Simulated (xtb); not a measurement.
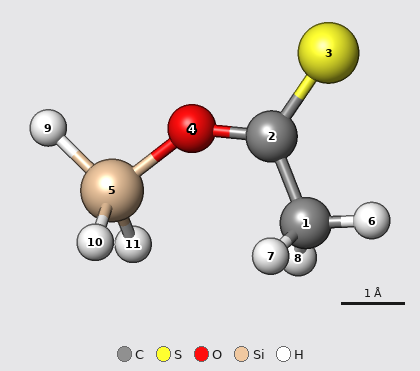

Fig. 1: The input geometry (ball-and-stick view, seen at a tilt; atoms are numbered from 1 in the order of the input). Bond lengths as drawn: C–C 1.49 Å, C–H 1.09 Å, C–O 1.32 Å, C–S 1.63 Å, H–Si 1.45 to 1.46 Å and O–Si 1.64 Å.

**Run report: C$_{2}$H$_{6}$OSSi, energy and gradient calculation**

C$_{2}$H$_{6}$OSSi, computed with GFN1-xTB (xtb 6.7.1).

The geometry comes from this level: GFN2-xTB.

### The input (coord)
```
$coord
      1.008565729974     -1.207270431978     -2.366069388860  c
     -0.402549459068      1.180304040180     -1.858772410704  c
     -1.189960540677      3.144296401504     -4.085380011567  s
     -1.018543483912      1.685919162085      0.500134916143  o
     -0.671608664692      0.375564170008      3.288879347299  si
      1.389232160519     -1.393767503218     -4.373393170221  h
      2.783169739088     -1.196952527338     -1.318764273331  h
     -0.099758642119     -2.817449370988     -1.714321745738  h
     -1.942543969809      2.246487519694      4.837169755727  h
      2.026428912481      0.092161943098      3.818834141689  h
     -1.882450679046     -2.109312300307      3.271682839565  h
$end
```

### File .CHRG
```
0
```

### File .UHF
```
0
```

Run on 1 thread of Intel Xeon (Granite Rapids), 128 GiB of memory available, shared host.

Run as:
```bash
xtb --grad --json --gfn 1 -P 1 -- coord > out.txt
```

### Output
```
* xtb version 6.7.1
   ID    Z sym.   atoms
    1    6 c      1, 2
    2   16 s      3
    3    8 o      4
    4   14 si     5
    5    1 h      6-11

           -------------------------------------------------
          |                Calculation Setup                |
           -------------------------------------------------

          program call               : xtb --grad --json --gfn 1 -P 1 -- coord
          coordinate file            : coord
          omp threads                :                     1

           -------------------------------------------------
          |                 G F N 1 - x T B                 |
           -------------------------------------------------

      * Hamiltonian:
        H0-scaling (s, p, d)           1.850000    2.250000    2.000000
        zeta-weighting                 0.000000
      * Dispersion:
        s8                             2.400000
        a1                             0.630000
        a2                             5.000000
        s9                             0.000000
      * Repulsion:
        kExp                           1.500000
        rExp                           1.000000
      * Coulomb:
        alpha                          2.000000
        third order                    atomic
        anisotropic                    false
      * Halogen bond correction:
        rad-scale                      1.300000
        damping                        0.440000

          ...................................................
          :                      SETUP                      :
          :.................................................:
          :  # basis functions                  44          :
          :  # atomic orbitals                  42          :
          :  # shells                           24          :
          :  # electrons                        30          :
          :  # halogen bonds                     0          :
          :  max. iterations                   250          :
          :  Hamiltonian                  GFN1-xTB          :
          :  restarted?                      false          :
          :  GBSA solvation                  false          :
          :  PC potential                    false          :
          :  electronic temp.          300.0000000     K    :
          :  accuracy                    1.0000000          :
          :  -> integral cutoff          0.2500000E+02      :
          :  -> integral neglect         0.1000000E-07      :
          :  -> SCF convergence          0.1000000E-05 Eh   :
          :  -> wf. convergence          0.2000000E-04 e    :
          :  Broyden damping             0.4000000          :
          :  net charge                          0          :
          :  unpaired electrons                  0          :
          ...................................................

 iter      E             dE          RMSdq      gap      omega  full diag
   1    -17.7968201 -0.177968E+02  0.721E+00    3.58       0.0  T
   2    -17.8424974 -0.456773E-01  0.511E+00    1.85       1.0  T
   3    -17.8785896 -0.360922E-01  0.293E+00    3.27       1.0  T
   4    -17.9196424 -0.410528E-01  0.369E-01    2.51       1.0  T
   5    -17.9201212 -0.478833E-03  0.897E-02    2.56       1.0  T
   6    -17.9201982 -0.769994E-04  0.247E-02    2.54       1.2  T
   7    -17.9202038 -0.554118E-05  0.327E-03    2.54       9.2  T
   8    -17.9202038 -0.206777E-07  0.181E-03    2.54      16.7  T
   9    -17.9202038 -0.123907E-07  0.286E-04    2.54     105.2  T
  10    -17.9202038 -0.141412E-09  0.129E-04    2.54     234.0  T
  11    -17.9202038 -0.177891E-09  0.687E-06    2.54    4386.8  T

   *** convergence criteria satisfied after 11 iterations ***

         #    Occupation            Energy/Eh            Energy/eV
      -------------------------------------------------------------
         1        2.0000           -0.8354956             -22.7350
       ...           ...                  ...                  ...
         9        2.0000           -0.5408231             -14.7165
        10        2.0000           -0.5279432             -14.3661
        11        2.0000           -0.4798524             -13.0574
        12        2.0000           -0.4721196             -12.8470
        13        2.0000           -0.4661086             -12.6835
        14        2.0000           -0.4262965             -11.6001
        15        2.0000           -0.3836157             -10.4387 (HOMO)
        16                         -0.2904465              -7.9035 (LUMO)
        17                         -0.2053173              -5.5870
        18                         -0.1690116              -4.5990
        19                         -0.1651527              -4.4940
        20                         -0.1315573              -3.5799
       ...                                ...                  ...
        42                          1.3610404              37.0358
      -------------------------------------------------------------
                  HL-Gap            0.0931693 Eh            2.5353 eV
             Fermi-level           -0.3370311 Eh           -9.1711 eV

 SCC (total)                   0 d,  0 h,  0 min,  0.008 sec
 SCC setup                      ...        0 min,  0.000 sec (  0.673%)
 Dispersion                     ...        0 min,  0.000 sec (  0.310%)
 classical contributions        ...        0 min,  0.000 sec (  0.127%)
 integral evaluation            ...        0 min,  0.002 sec ( 24.925%)
 iterations                     ...        0 min,  0.002 sec ( 27.309%)
 molecular gradient             ...        0 min,  0.004 sec ( 45.537%)
 printout                       ...        0 min,  0.000 sec (  1.061%)

         :::::::::::::::::::::::::::::::::::::::::::::::::::::
         ::                     SUMMARY                     ::
         :::::::::::::::::::::::::::::::::::::::::::::::::::::
         :: total energy             -17.771385692884 Eh    ::
         :: gradient norm              0.057772614340 Eh/a0 ::
         :: HOMO-LUMO gap              2.535264899885 eV    ::
         ::.................................................::
         :: SCC energy               -17.920203789876 Eh    ::
         :: -> electrostatic           0.036064362094 Eh    ::
         :: repulsion energy           0.153066837517 Eh    ::
         :: dispersion energy         -0.004248740526 Eh    ::
         :: halogen bond corr.         0.000000000000 Eh    ::
         :: add. restraining           0.000000000000 Eh    ::
         :: total charge               0.000000000000 e     ::
         :::::::::::::::::::::::::::::::::::::::::::::::::::::

           -------------------------------------------------
          |                Property Printout                |
           -------------------------------------------------

    * Orbital Energies and Occupations

         #    Occupation            Energy/Eh            Energy/eV
      -------------------------------------------------------------
         1        2.0000           -0.8354956             -22.7350
       ...           ...                  ...                  ...
         3        2.0000           -0.6979894             -18.9933
         4        2.0000           -0.6695377             -18.2190
         5        2.0000           -0.6152170             -16.7409
         6        2.0000           -0.6149440             -16.7335
         7        2.0000           -0.5805665             -15.7980
         8        2.0000           -0.5720635             -15.5666
         9        2.0000           -0.5408231             -14.7165
        10        2.0000           -0.5279432             -14.3661
        11        2.0000           -0.4798524             -13.0574
        12        2.0000           -0.4721196             -12.8470
        13        2.0000           -0.4661086             -12.6835
        14        2.0000           -0.4262965             -11.6001
        15        2.0000           -0.3836157             -10.4387 (HOMO)
        16                         -0.2904465              -7.9035 (LUMO)
        17                         -0.2053173              -5.5870
        18                         -0.1690116              -4.5990
        19                         -0.1651527              -4.4940
        20                         -0.1315573              -3.5799
        21                         -0.1115080              -3.0343
        22                         -0.0830000              -2.2585
        23                         -0.0749834              -2.0404
        24                         -0.0596425              -1.6230
        25                         -0.0596152              -1.6222
        26                         -0.0456192              -1.2414
       ...                                ...                  ...
        42                          1.3610404              37.0358
      -------------------------------------------------------------
                  HL-Gap            0.0931693 Eh            2.5353 eV
             Fermi-level           -0.3370311 Eh           -9.1711 eV

  Mulliken/CM5 charges         n(s)   n(p)   n(d)
     1c    -0.11717 -0.25698   1.023  3.095  0.000
     2c     0.35684  0.39514   1.042  2.601  0.000
     3s    -0.22823 -0.24700   1.918  4.317 -0.007
     4o    -0.35888 -0.41030   1.634  4.725  0.000
     5si    0.37791  0.11692   1.208  1.716  0.698
     6h     0.04571  0.10016   0.954  0.000  0.000
     7h     0.05749  0.11280   0.943  0.000  0.000
     8h     0.05746  0.11279   0.943  0.000  0.000
     9h    -0.05312  0.03877   1.053  0.000  0.000
    10h    -0.06899  0.01886   1.069  0.000  0.000
    11h    -0.06902  0.01882   1.069  0.000  0.000

Wiberg/Mayer (AO) data.
largest (>0.10) Wiberg bond orders for each atom

 ---------------------------------------------------------------------------
     #   Z sym  total        # sym  WBO       # sym  WBO       # sym  WBO
 ---------------------------------------------------------------------------
     1   6 c    3.996 --     2 c    1.023     6 h    0.984     8 h    0.960
                             7 h    0.960
     2   6 c    3.883 --     3 s    1.772     4 o    1.046     1 c    1.023
     3  16 s    2.008 --     2 c    1.772
     4   8 o    2.449 --     5 si   1.274     2 c    1.046
     5  14 si   4.199 --     4 o    1.274     9 h    0.940    10 h    0.940
                            11 h    0.940
     6   1 h    1.020 --     1 c    0.984
     7   1 h    1.001 --     1 c    0.960
     8   1 h    1.001 --     1 c    0.960
     9   1 h    0.993 --     5 si   0.940
    10   1 h    0.991 --     5 si   0.940
    11   1 h    0.991 --     5 si   0.940
 ---------------------------------------------------------------------------

Topologies differ in total number of bonds
Writing topology from bond orders to xtbtopo.mol

 dipole moment from electron density (au)
     X       Y       Z
   0.4957  -1.0101   0.5100  total (Debye):    3.140

           -------------------------------------------------
          | TOTAL ENERGY              -17.771385692884 Eh   |
          | GRADIENT NORM               0.057772614340 Eh/α |
          | HOMO-LUMO GAP               2.535264899885 eV   |
           -------------------------------------------------

------------------------------------------------------------------------
------------------------------------------------------------------------
 total:
 *  cpu-time:     0 d,  0 h,  0 min,  0.013 sec
 * ratio c/w:     1.000 speedup
 SCF:
 *  cpu-time:     0 d,  0 h,  0 min,  0.008 sec
 * ratio c/w:     1.000 speedup
```

### Standard error
```
normal termination of xtb
```

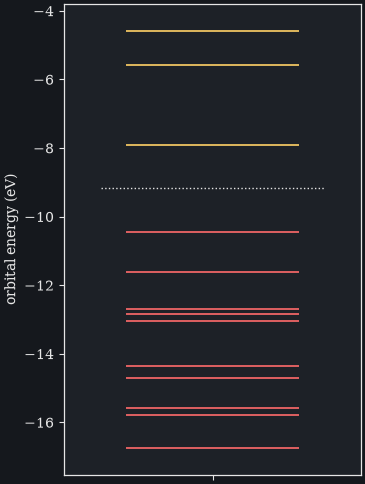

Fig. 2: Orbital energies near the frontier; the dotted line parts filled from empty levels, and levels within 0.02 eV of each other stand side by side. Highest filled −10.44 eV, lowest empty −7.90 eV, 2.54 eV apart.

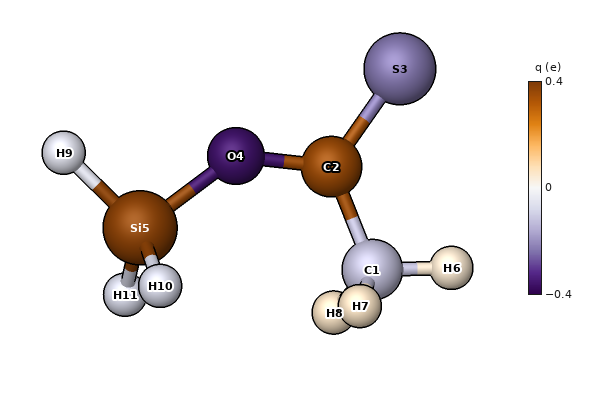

Fig. 3: Mulliken charges, as the colour of each atom (ball-and-stick view, seen at a tilt; atoms are numbered from 1 in the order of the input). By element: C −0.12 to +0.36, S −0.23, O −0.36, Si +0.38 and H −0.07 to +0.06 e.

### Key numbers

| quantity | value |
| --- | --- |
| outcome | converged |
| electrons treated | 30 |
| total energy | −17.771386 hartree |
| dispersion energy | −0.004249 hartree |
| basis functions | 44 |
| largest force | 2.247 eV/Å |
| HOMO | −10.44 eV |
| LUMO | −7.90 eV |
| dipole moment | 3.14 D |
| peak memory | 0.07 GiB |
